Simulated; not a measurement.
# BN: conductivity and thermopower by direction

BN (space group P6₃mc, No. 186); a = 2.543 Å and c = 4.207 Å. The plot compares the c axis with directions perpendicular to it, at 300 K. Bands from the unnamed code (r²SCAN, 18 × 18 × 8 k-points) were interpolated to a fine mesh. The Boltzmann equation is solved for rigid bands with a constant relaxation time τ.

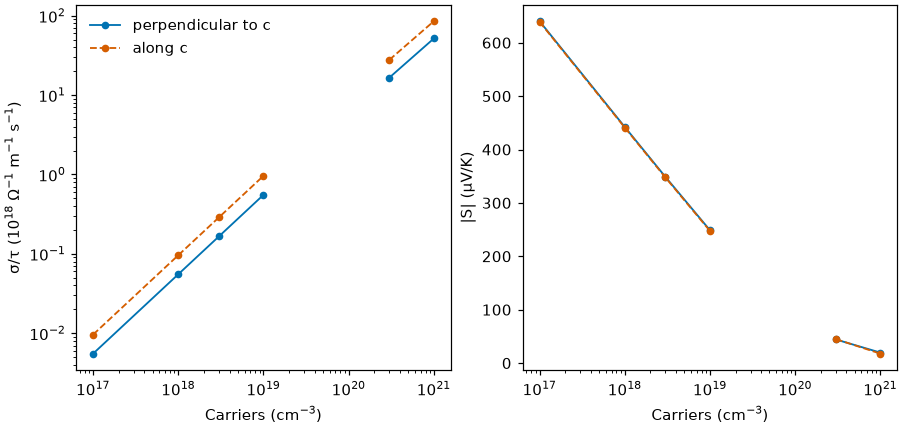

At 10¹⁹ electrons per cm³ σ/τ is 1.7 times as large along c as perpendicular to it, while |S| differs by 1 µV/K (249 perpendicular to c, 248 along it). That is typical of a band with unequal masses: the masses set the conductivity in each direction, while the Seebeck coefficient depends mainly on where the Fermi level lies. The ratio is that of σ/τ; a relaxation time that depends on direction would change it. Points that the mesh of k-points doesn't resolve are missing. BN usually takes another structure.

Unless a measurement is named, the values are calculated.

Wall times in the study that this comes from, which may hold more runs than are used here (unnamed code, r2SCAN, BN, 4 atoms, cutoff 600 eV), all on 4 threads of AMD EPYC (Zen 3), shared host:

| run | k-mesh | dense mesh | runs | wall time |
| --- | --- | --- | --- | --- |
| SCF | 9×9×4 | – | 1 | 2.4 s |
| cell relaxation | 9×9×6 | – | 2 | 7.2 to 12 s each |
| SCF, dense-mesh levels and bands, from a saved state | 9×9×6 | 18×18×8 | 1 | 7.2 s |
| SCF and states at listed k-points, from a saved state | 9×9×6 | – | 1 | 4.9 s |

Each time is that of one step. Some steps read the files of earlier runs, which need not all be listed here.
